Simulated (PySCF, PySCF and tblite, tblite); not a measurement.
# C6H9Cl2+: a path driven as rotation about a bond, and NMR exchange, part 2 of 2

PySCF and tblite. Atoms count from 0.

### 9 Shieldings, end: revPBE/pcSseg-1

What the job is given:

```
{"job": {"kind": "nmr", "xc": "revPBE", "basis": "pcSseg-1", "pop": false}, "charge": 1, "multiplicity": 1}
C      2.841891    -0.274347    -0.068744
C      1.824921     0.701732    -0.393151
C      0.446845     0.576118    -0.312186
C     -0.212084    -0.584902     0.026738
C     -1.646580    -0.754367     0.189013
C     -2.550855     0.446952    -0.057071
Cl    -2.222861     1.720512     1.161082
Cl    -4.255632    -0.084722     0.063061
H      3.484427     0.139844     0.718063
H      2.475673    -1.248562     0.237695
H      3.529538    -0.372895    -0.916283
H      2.199335     1.666805    -0.721085
H     -0.143868     1.458365    -0.514760
H      0.366483    -1.489243     0.183582
H     -1.820312    -1.125165     1.212103
H     -1.980630    -1.596553    -0.435907
H     -2.415693     0.884645    -1.048032
```

What it wrote:

```text
coarse grid: 15344 points
cycle   1  E = -1153.7223348634  dE =  9.385e-01  |g| = 4.734e-01  |ddm| = 3.842e+00
cycle   2  E = -1152.6390740149  dE =  1.083e+00  |g| = 1.476e+00  |ddm| = 2.406e+00
cycle   3  E = -1153.7041634816  dE = -1.065e+00  |g| = 5.100e-01  |ddm| = 2.232e+00
cycle   4  E = -1153.7778522742  dE = -7.369e-02  |g| = 1.209e-01  |ddm| = 5.442e-01
cycle   5  E = -1153.7760774039  dE =  1.775e-03  |g| = 1.401e-01  |ddm| = 2.051e-01
cycle   6  E = -1153.7819430325  dE = -5.866e-03  |g| = 4.962e-02  |ddm| = 1.710e-01
cycle   7  E = -1153.7826034520  dE = -6.604e-04  |g| = 1.856e-02  |ddm| = 6.551e-02
cycle   8  E = -1153.7826889423  dE = -8.549e-05  |g| = 3.277e-03  |ddm| = 1.991e-02
cycle   9  E = -1153.7826914137  dE = -2.471e-06  |g| = 1.270e-03  |ddm| = 5.591e-03
final grid: 139088 points
cycle  10  E = -1153.8353477765  dE = -8.821e-05  |g| = 1.288e-02  |ddm| = 6.674e-02
cycle  11  E = -1153.8353195678  dE =  2.821e-05  |g| = 1.569e-02  |ddm| = 2.361e-02
cycle  12  E = -1153.8353814915  dE = -6.192e-05  |g| = 3.540e-03  |ddm| = 1.573e-02
cycle  13  E = -1153.8353841320  dE = -2.641e-06  |g| = 1.201e-03  |ddm| = 4.857e-03
cycle  14  E = -1153.8353844649  dE = -3.328e-07  |g| = 4.223e-04  |ddm| = 1.192e-03
cycle  15  E = -1153.8353845112  dE = -4.636e-08  |g| = 1.570e-04  |ddm| = 5.211e-04
cycle  16  E = -1153.8353845187  dE = -7.462e-09  |g| = 3.142e-05  |ddm| = 1.745e-04
cycle  17  E = -1153.8353845190  dE = -2.481e-10  |g| = 9.694e-06  |ddm| = 3.867e-05
converged SCF energy = -1153.8353845190

GIAO shielding tensors (ppm)
atom      isotropic    diamagn.    paramagn.     s11        s22        s33       span
  0 C      148.150     251.233    -103.083    107.893    158.067    178.491     70.598
  1 C      -42.928     255.185    -298.113   -184.935    -99.587    155.737    340.672
  2 C       39.368     257.468    -218.100    -56.268     12.660    161.712    217.981
  3 C      -27.243     258.081    -285.324   -159.448    -79.298    157.017    316.465
  4 C      115.874     250.258    -134.384     77.513    127.772    142.336     64.823
  5 C       96.002     243.524    -147.522     49.030    112.878    126.098     77.068
  6 Cl     585.124    1146.268    -561.144    330.792    494.242    930.338    599.545
  7 Cl     573.629    1142.777    -569.148    293.223    508.131    919.534    626.312
  8 H       28.016      24.968       3.048     25.088     25.461     33.499      8.411
  9 H       28.190      30.822      -2.632     24.045     28.939     31.584      7.539
 10 H       28.058      24.416       3.642     24.820     25.624     33.730      8.910
 11 H       21.967      29.585      -7.618     16.088     21.712     28.102     12.015
 12 H       23.269      32.734      -9.465     18.956     20.620     30.230     11.274
 13 H       22.095      33.536     -11.441     16.621     21.601     28.064     11.443
 14 H       26.956      27.546      -0.590     24.157     27.002     29.709      5.552
 15 H       27.048      27.693      -0.645     22.068     27.080     31.996      9.928
 16 H       25.043      27.806      -2.763     20.677     25.970     28.483      7.806
```

Run time: 63 s. Hardware: 1 thread of Arm Neoverse N1, shared host; peak memory 0.72 GiB.

Key values: HOMO -10.82 eV, LUMO -9.70 eV.

### 10 Kinetics and line shapes

What the job is given:

```
{"job": {"smiles": "C[CH+]/C=C/CC(Cl)Cl", "charge": 1, "mult": 1, "motion": "rotation", "what": "allyl or dienyl ion", "atoms": [2, 1], "drives": [{"terms": [["t", [3, 2, 1, 0], 0.25], ["t", [3, 2, 1, 11], 0.25], ["t", [12, 2, 1, 0], 0.25], ["t", [12, 2, 1, 11], 0.25]], "by": 180, "n": 12}], "study": "path", "level": {"kind": "nmr", "xc": "revPBE", "basis": "pcSseg-1"}, "fields": [90, 250, 700], "first": 4, "seed": 583, "kind": "path"}, "charge": 1, "multiplicity": 1}
C      3.122833     0.112155     0.345942
C      1.849608     0.186962    -0.351481
C      0.648132    -0.195859     0.181411
C     -0.543495    -0.145503    -0.540650
C     -1.818180    -0.758873    -0.047881
C     -2.832245     0.373900    -0.188630
Cl    -1.692666     1.817491    -0.101299
Cl    -4.037210     0.448840     1.083307
H      3.584186     1.104027     0.368031
H      3.035395    -0.278289     1.355811
H      3.825540    -0.495480    -0.231517
H      1.872315     0.562841    -1.368620
H      0.616628    -0.543072     1.206166
H     -0.491636     0.079030    -1.599961
H     -1.730497    -1.053982     0.998152
H     -2.098300    -1.634800    -0.636856
H     -3.317406     0.432641    -1.163982
```

What it wrote:

```text
stationary points (kcal/mol above the start)
  n  kind          group   xTB      DFT    lowest mode
  0  minimum      C1       0.00     0.00      42.3
  1  saddle       C1      14.70    21.98    -213.8
  2  minimum      C1       4.15    -1.97      23.9

GFN2-xTB energies: T/K, barrier G, reaction G (kcal/mol), k forward, k back (1/s)
 150.00    12.57     2.86   1.49e-06     0.0218
 200.00    12.65     2.78     0.0625       68.5
 250.00    12.74     2.70       38.3   8.83e+03
 298.15    12.82     2.62   2.48e+03   2.08e+05
 350.00    12.92     2.53   6.27e+04    2.4e+06
 400.00    13.01     2.45   6.48e+05   1.41e+07
 500.00    13.21     2.27   1.76e+07   1.72e+08

revPBE/pcSseg-1 + D3(BJ) energies: T/K, barrier G, reaction G (kcal/mol), k forward, k back (1/s)
 150.00    19.86    -3.26   3.65e-17   6.48e-22
 200.00    19.93    -3.34   6.86e-10   1.55e-13
 250.00    20.02    -3.42   1.65e-05    1.7e-08
 298.15    20.11    -3.50     0.0114   3.12e-05
 350.00    20.20    -3.58       1.78     0.0103
 400.00    20.30    -3.67         68      0.671
 500.00    20.49    -3.85   1.15e+04        239
```

Barriers by level (kcal/mol; entropies in cal/(mol K)). Zero-point and thermal terms come from xTB in every row. ΔG‡ leaves symmetry out; the rate counts one path; effective ΔG‡, where given, is the barrier that would give that rate by Eyring's equation alone:

```tsv
level	ΔE‡	with zero-point	ΔH‡	ΔS‡	ΔG‡ (298 K)	ΔE of reaction	k at 298 K (1/s)	effective ΔG‡
GFN2-xTB	14.70	12.44	12.12	-2.4	12.82	4.15	2.5e+03	12.82
revPBE/pcSseg-1 + D3(BJ)	21.98	19.72	19.40	-2.4	20.11	-1.97	0.011	20.11
```

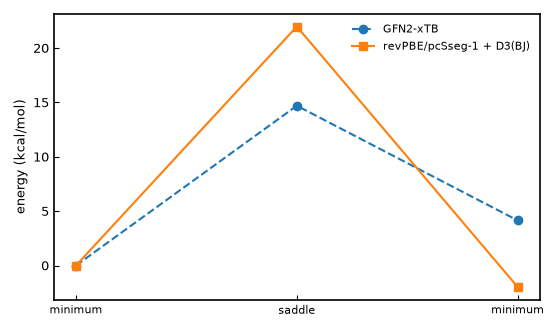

The xTB stationary points, at both levels.

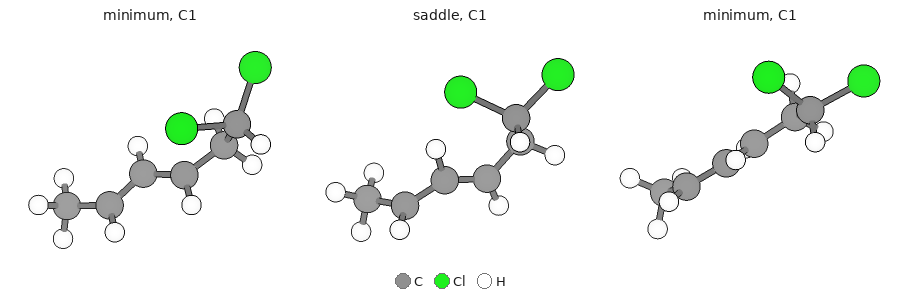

The stationary points in order.

Sites that the driver pairs across this motion, and where their lines would merge (no couplings; faster rotations or exchange between molecules can average them sooner):

```tsv
nucleus	sites: shielding (ppm)	proton frequency (MHz)	spread (Hz)	coalescence (K)	lines at 298 K
13C	C3: 18.7; C3 (end): -27.2	700	8096	not given	–
13C	C1: -29.0; C1 (end): -42.9	700	2456	not given	–
13C	C4: 126.7; C4 (end): 115.9	700	1910	not given	–
1H	H13: 23.66; H13 (end): 22.09	700	1092	not given	–
13C	C5: 91.6; C5 (end): 96.0	700	769	not given	–
1H	H12: 24.35; H12 (end): 23.27	700	755	not given	–
1H	H11: 22.83; H11 (end): 21.97	700	606	not given	–
1H	H15: 27.74; H15 (end): 27.05	700	485	not given	–
```

A dash: the driver gave no coalescence for this row (it judged the minor form too scarce).

Rows that set an atom against itself at the end compare its shielding in the two forms.

### 11 What came out

The summary covers parts 1 to 2.

```
                          quantity                               value
barrier (revPBE/pcSseg-1 + D3(BJ))  ΔE‡ 22.0, ΔG‡(298 K) 20.1 kcal/mol
                barrier (GFN2-xTB)                   ΔE‡ 14.7 kcal/mol
                     rate at 298 K                           0.011 s⁻¹
                   end of the path        -2.0 kcal/mol from the start
```

A saddle search ended well below the top of its band, so the motion through it may differ from the one first driven. DFT puts the top 22.0 kcal/mol above the start (xTB: 14.7); the rate from the DFT barrier is 0.011 s⁻¹ at 298 K. An error of 1.4 kcal/mol changes that rate tenfold. It was not proven that each saddle links the two ends.
